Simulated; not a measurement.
# InP/GaAs: short-period superlattices, part 4 of 5

Wanted: band edges and complex bands along the stacking of InP/GaAs. The crystals are InP zinc blende(111) and GaAs zinc blende(111), on a common net of side 4.14 Å (-1.8 % and +1.8 % against typed lattice constants near PBE's). Layer spacings come from each crystal relaxed along the normal on that net, and the joins take the mean spacing. The stacks are then relaxed. The first steps treat the bulk crystals alone. r2SCAN has lattice constants of its own, so the true strain differs.

r2SCAN DFT, plane waves, PAW files (the session's first sound run).

So far, gap on path (eV): step 3 (band edges, strain -0.0176, crystal InP zinc blende(111)) 1.07; step 5 (the bulk crystal and its band edges, strain 0.0182, crystal GaAs zinc …) 0.389; step 7 (band edges of the superlattice, atomic layers of each crystal 6×6, k-mesh 8×8×2) 0.688.

### 8. Minibands and complex bands along the stacking, atomic layers of each crystal 6×6, k-mesh 8×8×2

This step: r2SCAN DFT, plane waves, PAW files; complex bands by layer matching along the plane's normal.

The whole cell is now the period, so open channels are minibands and Im kz is the decay through the stack.

Input file input.yaml:

```yaml
crystal:
  lattice:
    - [4.14, 0.0, 0.0]
    - [-2.07, 3.5853451717, 0.0]
    - [0.0, 0.0, 19.9581503944]
  atoms:
    - { symbol: P, position: [0.0, 0.0, -0.0035169144] }
    - { symbol: In, position: [0.3333333333, 0.6666666667, 0.0401405318] }
    - { symbol: P, position: [0.3333333333, 0.6666666667, 0.1680012541] }
    - { symbol: In, position: [0.6666666667, 0.3333333333, 0.2118603199] }
    - { symbol: P, position: [0.6666666667, 0.3333333333, 0.3397365032] }
    - { symbol: In, position: [0.0, 0.0, 0.3836527241] }
    - { symbol: As, position: [0.0, 0.0, 0.5161601892] }
    - { symbol: Ga, position: [0.3333333333, 0.6666666667, 0.5547578933] }
    - { symbol: As, position: [0.3333333333, 0.6666666667, 0.6778901018] }
    - { symbol: Ga, position: [0.6666666667, 0.3333333333, 0.7164475811] }
    - { symbol: As, position: [0.6666666667, 0.3333333333, 0.8396122747] }
    - { symbol: Ga, position: [0.0, 0.0, 0.8782657228] }
kpoints:
  mp_grid: { grid: [8, 8, 2] }
scf:
  occupations: { method: fixed }
  max_iter: 120
hamiltonian:
  xc: r2scan
output:
  eigenvalues: true
  transmission:
    leads: [[0, 0]]
    kpoints: [[0.0, 0.0], [-0.0208, 0.0104]]
    e_range: [-1.5, 2.19]
    de: 0.05
```

On the command line:

```
$ dft run input.yaml --threads 4 --pin off --max-ram 8192MiB --backend cpu --events-out ev --progress --plain --runs-dir out
```

Numbers of over 12 decimals in the logs are rounded to 6 here.

The log of the run:

```text
[...]
Crystal: 12 atoms, lattice volume = 296.245 Å³
Basis set: ecut = 500 eV, 7531 PW (Γ), exchange–correlation on 128×128×600 points (64 copies of the dense FFT grid, shifted against one another)
Bands: 83, of which v1, the nominal top of the filled ones, is band 69 counted from 1 (68 counted from 0)
Symmetry: 6 space group operations
[...]
k-points: 20 of 128 (time reversal used)
[...]
SCF iter   1: F=—  HF=-45082.319915 eV  |F-HF|=—  |Δ(HF+E_count)|=         —  Δρ=7.31e-3  dr2=9.46e-2  dr2_τ=4.32e-2  ethr=1.77e-3  ⟨swp⟩=5.1  Hψ=5722  notcnv=0  defer=200
[...]
SCF iter   9: F=-45082.357958 eV  HF=-45082.357958 eV  |F-HF|=8.98e-9  |Δ(HF+E_count)|=   6.43e-8  Δρ=1.33e-6  dr2=1.35e-8  dr2_τ=1.68e-10  ethr=7.25e-11  ⟨swp⟩=12.1  Hψ=7746  notcnv=0
SCF 1 converged in 9 iterations: F = -45082.357958 eV  dr2 = 1.35e-8
[...]
transmission: 27 of 54 steps passed
transmission: 54 of 54 steps passed
SCF converged after 9 iterations
Free energy (F): -45082.357958 eV
[...]
Internal energy: -45082.357958 eV  (E = F + TS)
E sigma→0 (E₀):  -45082.357958 eV
Fermi energy:    6.960130 eV
[...]
--- Band table (eV; the first three rows and the last of 20) ---
  k-point 0: bands = [... 65 lower, 6.5552, 6.9005, 6.9005, 6.9601, 7.6501, 7.9360, 8.2184, 8.7967, ... 10 higher]
  k-point 1: bands = [... 65 lower, 6.7529, 6.7529, 6.8332, 6.8332, 7.8929, 8.1453, 8.2269, 8.7315, ... 10 higher]
  k-point 2: bands = [... 65 lower, 6.0938, 6.5790, 6.6756, 6.7892, 8.8002, 8.9356, 9.1292, 9.4771, ... 10 higher]
  k-point 19: bands = [... 65 lower, 4.8434, 4.9271, 5.2884, 5.4373, 9.8448, 9.9075, 9.9611, 10.0301, ... 10 higher]
--- Transmission ---
  basis      : 151 plane waves across, 27 finite elements along
  points     : 2, as listed
  energies   : 74 from -1.500000 to 2.150000 eV about the Fermi level, 0.050000 eV apart; the leads are filled to 0.344981 eV, and channels, transmission and decay are at 0.350000 eV
  crystal 0  : P3In3As3Ga3, at the sites [0, 0], period 19.9582 Å: whole cells are its period
    offset         : up to 0.0000 Å between an atom of the period and one for which it stands
    channels       : 0.000000e0 a spin
    conductance    : none, the energies end too early or step too widely for 300 K: set another output.transmission.e_range or a lower de, or, where they end at an eighth of basis.ecutwfc, a higher one
    slowest decay  : 0.0480 /Å at (0.0000, 0.0000)
```

Wall time 61 s (4 threads of Arm Neoverse V1, shared host); peak memory 1.6 GiB.

Numbers from this step:

```
decay constant at the filling level, zone centre          : 0.04798 Å⁻¹
decay constant at the filling level, slowest listed point : 0.048 Å⁻¹
```

Lower lead, k parallel (0, 0); values up to 0.903 1/Å, a degenerate pair printed once or twice; energies at which all values exceed this have no row. The Im kz of the slowest decaying states by energy, zero at the highest filled level on the SCF mesh:

```
energy (eV)  decay 1 (Å⁻¹)  decay 2 (Å⁻¹)  decay 3 (Å⁻¹)  decay 4 (Å⁻¹)
     -1.500          0.378              -              -              -
     -1.000         0.0221              -              -              -
     -0.500              -              -              -              -
      0.000        0.00115          0.118          0.771              -
      0.500         0.0442          0.309          0.596              -
      1.000          0.302          0.373              -              -
      1.500         0.0689          0.260          0.398              -
      2.000         0.0535          0.105          0.399          0.880
```

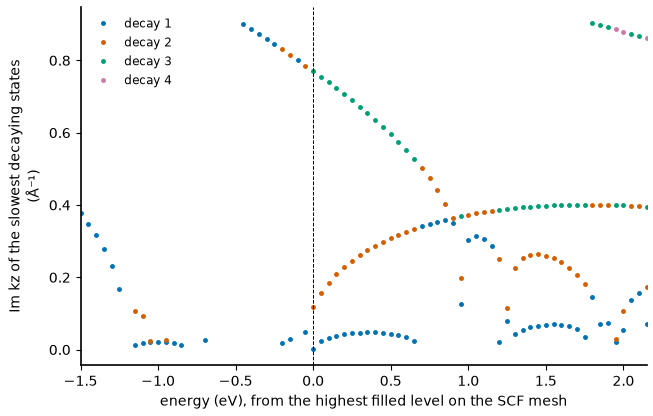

Im kz of the slowest decaying states, plotted against energy.

Lower lead, k parallel (0, 0). Table of Re kz of states that move upwards by energy, zero at the highest filled level on the SCF mesh:

```
energy (eV)  channel 1 (Å⁻¹)  channel 2 (Å⁻¹)  channel 3 (Å⁻¹)
     -1.400            0.117                -                -
     -1.200            0.118            0.118            0.152
     -1.000          -0.0530          -0.0530                -
     -0.800           -0.147           0.0984           0.0984
     -0.600           -0.113           -0.107           -0.107
     -0.400          -0.0852          0.00666          0.00666
     -0.200          -0.0551                -                -
      0.000                -                -                -
      0.200                -                -                -
      0.400                -                -                -
      0.600                -                -                -
      0.800           0.0481                -                -
      1.000           0.0603                -                -
      1.200                -                -                -
      1.400                -                -                -
      1.600                -                -                -
      1.800           -0.105                -                -
      2.000                -                -                -
```

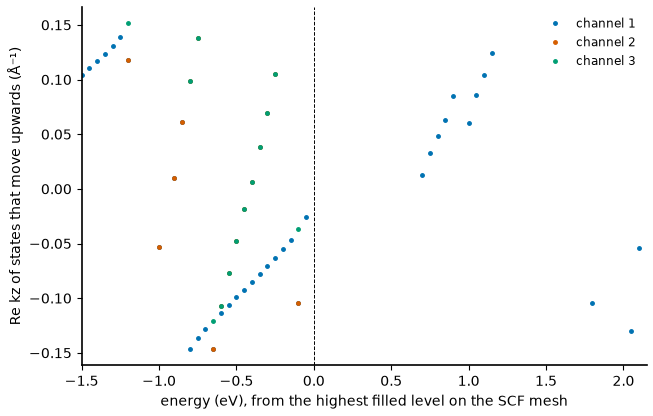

Re kz of states that move upwards against energy.

Lower lead, k parallel (-0.0208, 0.0104); values up to 0.903 1/Å, a degenerate pair printed once or twice; energies at which all values exceed this have no row. Im kz of the slowest decaying states against energy, zero at the highest filled level on the SCF mesh:

```csv
energy (eV),decay 1 (Å⁻¹),decay 2 (Å⁻¹),decay 3 (Å⁻¹),decay 4 (Å⁻¹)
-1.500,0.365,-,-,-
-1.000,0.00992,0.0222,-,-
-0.500,-,-,-,-
0.000,0.128,0.780,-,-
0.500,0.0542,0.309,0.609,-
1.000,0.0671,0.248,0.373,-
1.500,0.0668,0.262,0.397,-
2.000,0.0538,0.0829,0.398,0.880
```

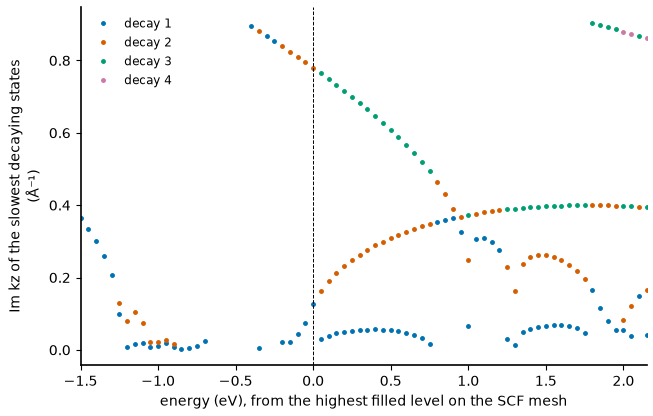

Im kz of the slowest decaying states, plotted against energy.

Lower lead, k parallel (-0.0208, 0.0104). Table of Re kz of states that move upwards by energy, zero at the highest filled level on the SCF mesh:

| energy (eV) | channel 1 (Å⁻¹) | channel 2 (Å⁻¹) | channel 3 (Å⁻¹) |
| --- | --- | --- | --- |
| -1.5000 | 0.106 | - | - |
| -1.2500 | 0.144 | - | - |
| -1.0000 | -0.0642 | - | - |
| -0.7500 | -0.137 | - | - |
| -0.5000 | -0.0952 | -0.0689 | -0.00952 |
| -0.2500 | -0.0539 | 0.0823 | 0.141 |
| 0.0000 | -0.00661 | - | - |
| 0.2500 | - | - | - |

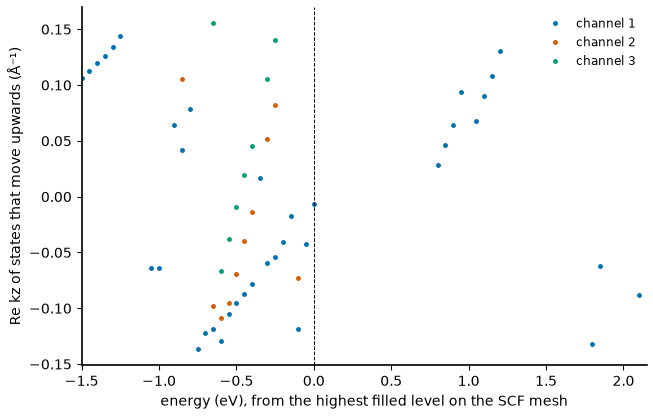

Re kz of states that move upwards, plotted against energy.

At the listed wavevectors the last open channel is at +0.00 eV and the next at +0.70 eV on the grid. At +0.35 eV, the grid energy nearest the filling level (the middle of the gap on the SCF mesh), the slowest state at the listed wavevectors decays with κ = 0.048 Å⁻¹, its amplitude falling by e over 21 Å.

### 9. Relaxation, stack InP 6 / GaAs 2, atomic layers of each crystal 6×2

This step: r2SCAN DFT, plane waves, PAW files.

System of this step: InP (6) / GaAs (2). The cell holds 8 atoms: 3 P, 3 In, 1 As and 1 Ga. Its edges and angles: a = 4.140 Å, b = 4.140 Å, c = 13.717 Å, α = 98.7°, β = 81.3°, γ = 120.0°. Regions: 0: InP, 6 atoms (3 P and 3 In); 1: GaAs, 2 atoms (1 As and 1 Ga). The structure's axis is c.

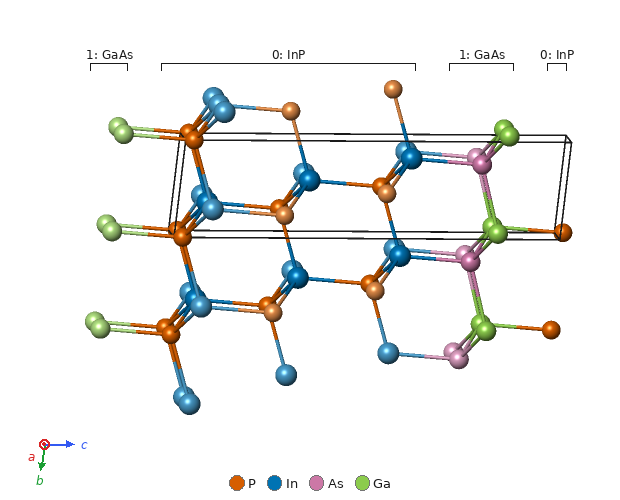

The cell of this step (phosphorus orange, indium blue, arsenic pink, gallium green). 1×2×1 cells are drawn. Some periodic images of atoms are drawn too.

The stack is relaxed at a fixed cell, since the spacings at the joins were only estimated. The total length stays as laid.

Input file input.yaml:

```yaml
crystal:
  lattice:
    - [4.14, 0.0, 0.0]
    - [-2.07, 3.5853451717, 0.0]
    - [2.07, -1.1951150572, 13.5071646121]
  atoms:
    - { symbol: P, position: [0.0, 0.0, 0.0] }
    - { symbol: In, position: [0.3117963691, 0.6882036309, 0.0646108926] }
    - { symbol: P, position: [0.2487554073, 0.7512445927, 0.253733778] }
    - { symbol: In, position: [0.5605517765, 0.4394482235, 0.3183446706] }
    - { symbol: P, position: [0.4975108147, 0.5024891853, 0.507467556] }
    - { symbol: In, position: [-0.1906928162, 0.1906928162, 0.5720784486] }
    - { symbol: As, position: [-0.2525213938, 0.2525213938, 0.7575641814] }
    - { symbol: Ga, position: [0.0618285776, 0.9381714224, 0.8145142672] }
kpoints:
  mp_grid: { grid: [8, 8, 2] }
scf:
  occupations: { method: fixed }
  max_iter: 120
hamiltonian:
  xc: r2scan
output:
  eigenvalues: false
  forces: true
relax:
  f_tol: 0.02
  max_steps: 40
```

The log of the run:

```text
Warning: crystal.symmetry: narrowed to the stabiliser of the k-point mesh — unitary ops 6 → 2; excluded 4 operations that carry a point of the 8×8×2 mesh (shift [0, 0, 0]) off the mesh (the run samples exactly the mesh kpoints.mp_grid names, as under crystal.symmetry.detect: false, and its converged state has the mesh's symmetry, not the crystal's; ε∞, the Born charges and the force constants of a linear response (`dielectric:` by the response, `phonons.method: dfpt`) are averaged over those of the crystal's operations that the state keeps within a tolerance, where `mesh_tensors`, `unaveraged_element` or `gamma_mean_max_change_ev_ang2` stands beside them; [rest of the remark cut]
[...]
Crystal: 8 atoms, lattice volume = 200.491 Å³
Basis set: ecut = 500 eV, 5077 PW (Γ), exchange–correlation on 128×128×432 points (64 copies of the dense FFT grid, shifted against one another)
Bands: 50, of which v1, the nominal top of the filled ones, is band 41 counted from 1 (40 counted from 0)
Symmetry: 2 space group operations
k-points: 42 of 128 (time reversal used)
[...]
SCF iter   1: F=—  HF=-27770.768049 eV  |F-HF|=—  |Δ(HF+E_count)|=         —  Δρ=6.95e-3  dr2=6.67e-2  dr2_τ=3.69e-2  ethr=1.77e-3  ⟨swp⟩=5.8  Hψ=7922  notcnv=0  defer=255
[...]
SCF iter   6: F=-27770.796152 eV  HF=-27770.796152 eV  |F-HF|=2.78e-7  |Δ(HF+E_count)|=   4.58e-6  Δρ=3.03e-5  dr2=2.89e-6  dr2_τ=6.25e-8  ethr=1.22e-8  ⟨swp⟩=5.0  Hψ=7829  notcnv=0
SCF 1 converged in 6 iterations: F = -27770.796152 eV  dr2 = 2.89e-6
[...]
relax step   1: F+E_penalty+E_count = -27770.79615174 eV  Δ(F+E_penalty+E_count) = +0.000e0 eV  max|allowed force component| = 1.184e0 eV/Å  Δτ_max = 0.0000 Å  (6 SCF iters, dr2 threshold 1.00e-5 eV, accepted)
[...]
SCF iter   6: F=-27770.927731 eV  HF=-27770.927731 eV  |F-HF|=1.89e-7  |Δ(HF+E_count)|=   2.55e-6  Δρ=5.04e-5  dr2=6.39e-6  dr2_τ=1.41e-7  ethr=5.56e-8  ⟨swp⟩=5.0  Hψ=7309  notcnv=0
SCF 2 converged in 6 iterations: F = -27770.927731 eV  dr2 = 6.39e-6
relax step   2: F+E_penalty+E_count = -27770.92773083 eV  Δ(F+E_penalty+E_count) = -1.316e-1 eV  max|allowed force component| = 3.909e-1 eV/Å  Δτ_max = 0.1520 Å  (6 SCF iters, dr2 threshold 8.77e-5 eV, accepted)
SCF iter   1: F=—  HF=-27770.887082 eV  |F-HF|=—  |Δ(HF+E_count)|=         —  Δρ=2.96e-3  dr2=1.10e-2  dr2_τ=4.93e-2  ethr=2.05e-4  ⟨swp⟩=5.4  Hψ=4799  notcnv=0  defer=167
[...]
SCF iter   5: F=-27770.942586 eV  HF=-27770.942586 eV  |F-HF|=8.24e-9  |Δ(HF+E_count)|=   7.55e-6  Δρ=3.94e-5  dr2=3.48e-6  dr2_τ=1.24e-7  ethr=1.16e-8  ⟨swp⟩=4.0  Hψ=8396  notcnv=0
SCF 3 converged in 5 iterations: F = -27770.942586 eV  dr2 = 3.48e-6
relax step   3: F+E_penalty+E_count = -27770.94258608 eV  Δ(F+E_penalty+E_count) = -1.486e-2 eV  max|allowed force component| = 9.789e-2 eV/Å  Δτ_max = 0.0556 Å  (5 SCF iters, dr2 threshold 9.55e-6 eV, accepted)
[...]
relax step   4: F+E_penalty+E_count = -27770.94353446 eV  Δ(F+E_penalty+E_count) = -9.484e-4 eV  max|allowed force component| = 6.170e-3 eV/Å  Δτ_max = 0.0093 Å  (5 SCF iters, dr2 threshold 6.01e-7 eV, accepted)
[...]
SCF iter   2: F=-27770.943535 eV  HF=-27770.943534 eV  |F-HF|=3.12e-8  |Δ(HF+E_count)|=   3.18e-8  Δρ=5.34e-6  dr2=5.49e-8  dr2_τ=7.01e-10  ethr=1.22e-10  ⟨swp⟩=3.0  Hψ=7982  notcnv=0
SCF 5 converged in 2 iterations: F = -27770.943535 eV  dr2 = 5.49e-8
relax step   5: F+E_penalty+E_count = -27770.94353452 eV  Δ(F+E_penalty+E_count) = -5.855e-8 eV  max|allowed force component| = 6.203e-3 eV/Å  Δτ_max = 0.0000 Å  (2 SCF iters, accepted)
[...]
SCF iter   2: F=-27770.943535 eV  HF=-27770.943535 eV  |F-HF|=1.40e-8  |Δ(HF+E_count)|=   2.20e-8  Δρ=3.44e-6  dr2=2.35e-8  dr2_τ=2.67e-10  ethr=6.70e-11  ⟨swp⟩=4.0  Hψ=5990  notcnv=0
SCF 6 converged in 2 iterations: F = -27770.943535 eV  dr2 = 2.35e-8
SCF converged after 2 iterations
Free energy (F): -27770.943535 eV
[...]
Internal energy: -27770.943535 eV  (E = F + TS)
E sigma→0 (E₀):  -27770.943535 eV
Fermi energy:    6.811038 eV
[...]
--- Forces (eV/Å), atoms counted from 1 ---
  atom   1  P     -0.00003496     0.00002018     0.00013510
  atom   2  In     0.00001125    -0.00000649    -0.00098462
  atom   3  P      0.00000730    -0.00000421    -0.00109963
  atom   4  In    -0.00000374     0.00000216     0.00185425
  atom   5  P      0.00004121    -0.00002379    -0.00135344
  atom   6  In    -0.00001835     0.00001059    -0.00027236
  atom   7  As    -0.00002503     0.00001445     0.00622338
  atom   8  Ga     0.00002221    -0.00001282    -0.00455568
  max |Σ_I F_I| component: 5.30e-5 eV/Å
--- Relaxed structure (5 steps of the walk, 5 accepted, 0 SCFs on fresh bases) ---
  F+E_penalty+E_count = -27770.94353452 eV   max|allowed force component| = 6.203e-3 eV/Å
  atoms:
    - { symbol: P, position: [0.000866749, -0.000866749, -0.00259] }
    - { symbol: In, position: [0.312699, 0.687301, 0.061912] }
    - { symbol: P, position: [0.249715, 0.750285, 0.250880] }
    - { symbol: In, position: [0.561443, 0.438557, 0.315694] }
    - { symbol: P, position: [0.498427, 0.501573, 0.504712] }
    - { symbol: In, position: [-0.189873, 0.189873, 0.569611] }
    - { symbol: As, position: [-0.255139, 0.255139, 0.765393] }
    - { symbol: Ga, position: [0.059089, 0.940911, 0.822702] }
[...]
```

Elapsed: 79 s, on 4 threads; peak memory 1.1 GiB; 5.2 min of CPU time.

Step by step:

```csv
step,energy less that of the first step (eV),largest force component (eV/Å)
1,0.0000,1.1843
2,-0.1316,0.3909
3,-0.1464,0.0979
4,-0.1474,0.0062
5,-0.1474,0.0062
```

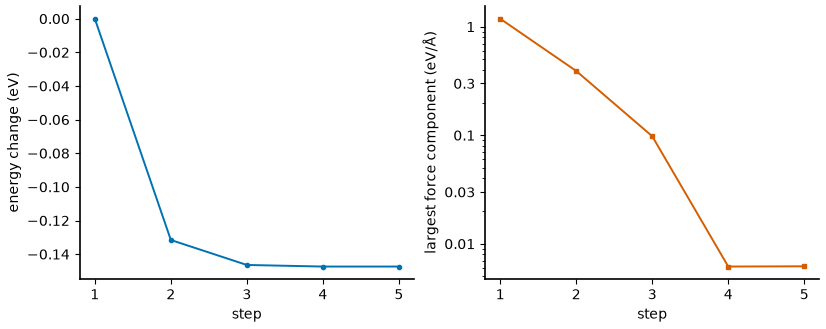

Energy and largest force along the relaxation.

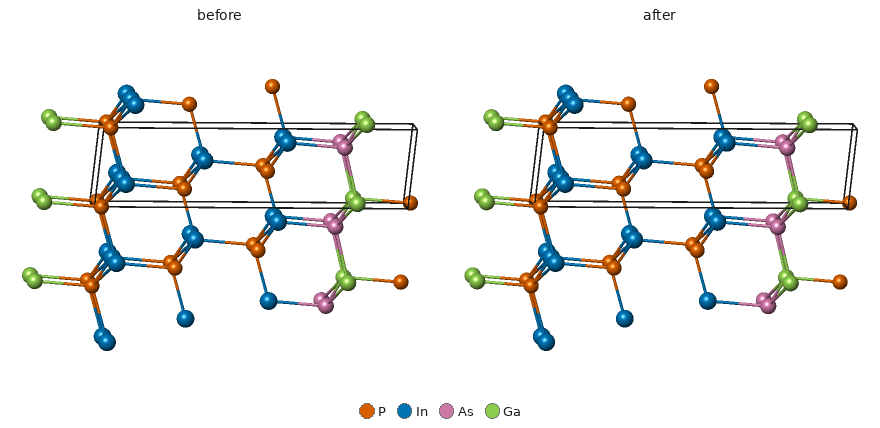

The structure before and after the relaxation, drawn at the same scale.

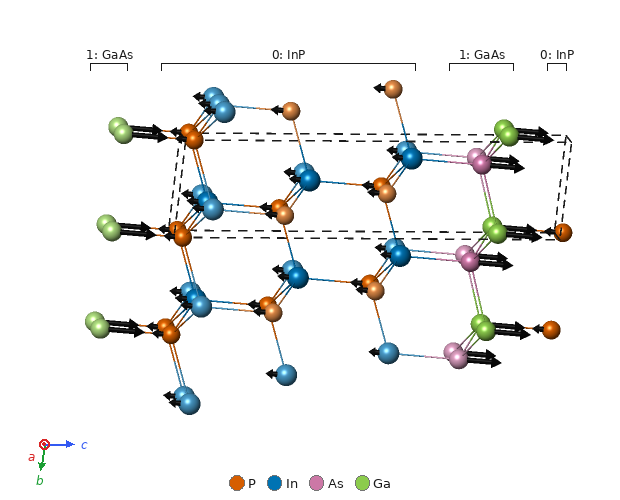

Displacements in the relaxation, exaggerated; the longest in the cell stands for 0.11 Å. 1×2×1 cells are drawn. Some periodic images of atoms are drawn too.

The atoms that moved most (Å):

| atom | dx | dy | dz | length |
| --- | --- | --- | --- | --- |
| Ga8 | 0.000 | 0.000 | 0.111 | 0.111 |
| As7 | 0.000 | 0.000 | 0.106 | 0.106 |
| P3 | 0.000 | 0.000 | -0.039 | 0.039 |
| P5 | 0.000 | 0.000 | -0.037 | 0.037 |
| In2 | 0.000 | 0.000 | -0.036 | 0.036 |
| In4 | 0.000 | 0.000 | -0.036 | 0.036 |
| P1 | 0.000 | 0.000 | -0.035 | 0.035 |
| In6 | 0.000 | 0.000 | -0.033 | 0.033 |

Numbers from this step:

```yaml
free_energy: -27770.9435 eV
fermi_energy: 6.811 eV
```

The largest force component on a free atom ends at 0.0062 eV/Å.

[end of part 4 of 5]

[Logs are printed without paths, hosts, clocks, repeated set-up lines and the standing remarks that a program may print on its own settings, such as how far it seeks lower states.]

[Hosts, paths, dates, database ids (printed as entryN), source tags and the programs' standing remarks are cut or masked in the printed files.]
